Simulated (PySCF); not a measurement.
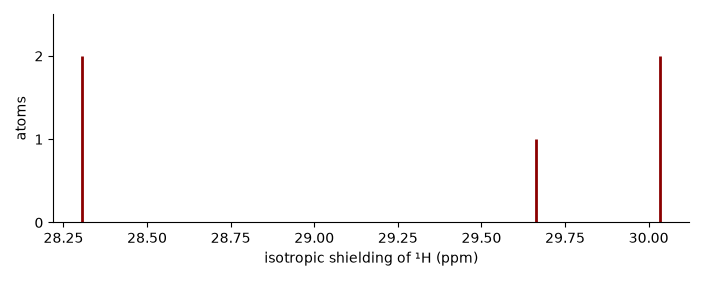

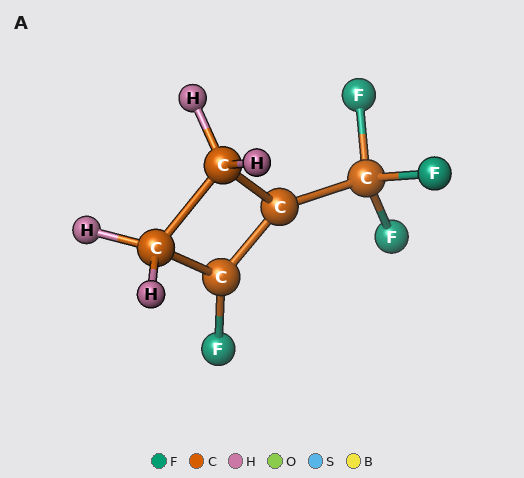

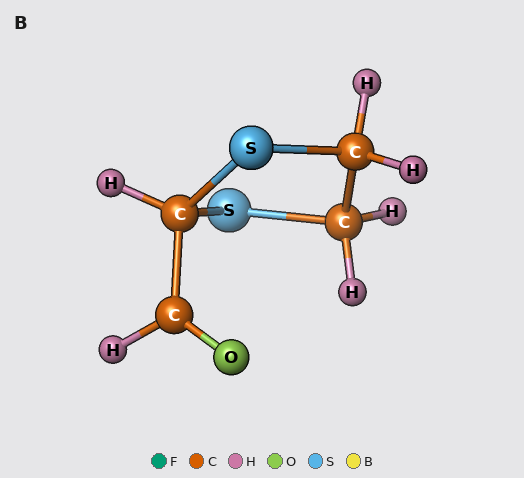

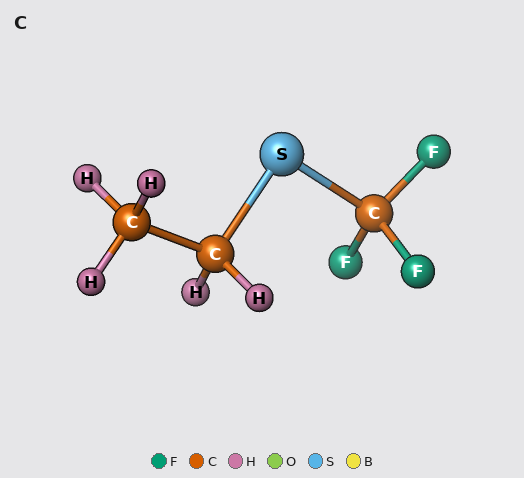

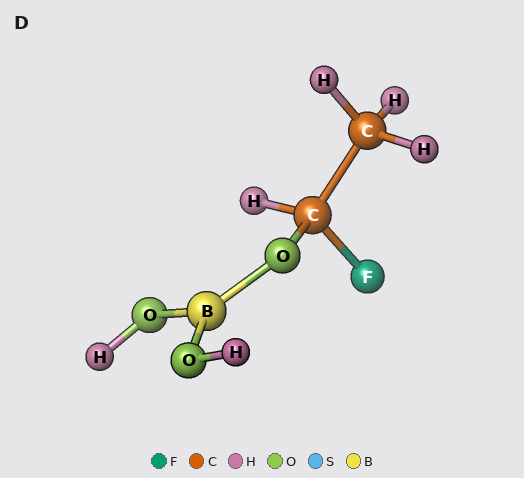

The sticks are computed shieldings of one of the molecules, for one fixed geometry (PBE0-D3(BJ)/def2-SVP) with near-equal lines merged to their mean. Low shielding means a high chemical shift. Method: GIAO PBE0/pcSseg-1 NMR shielding, non-relativistic, IEF-PCM benzene (PySCF 2.14.0).

Match the spectrum to a structure.

C, `CCSC(F)(F)F`. Its 5 H atoms give lines at 28.31 (2 atoms), 29.66, 30.03 (2 atoms) ppm.

Run times: 4 timed runs behind this (PBE0/pcSseg-1 NMR shielding; inputs of 12 to 13 atoms) needed 33 to 60 s of wall time each, on one thread (processor not recorded).
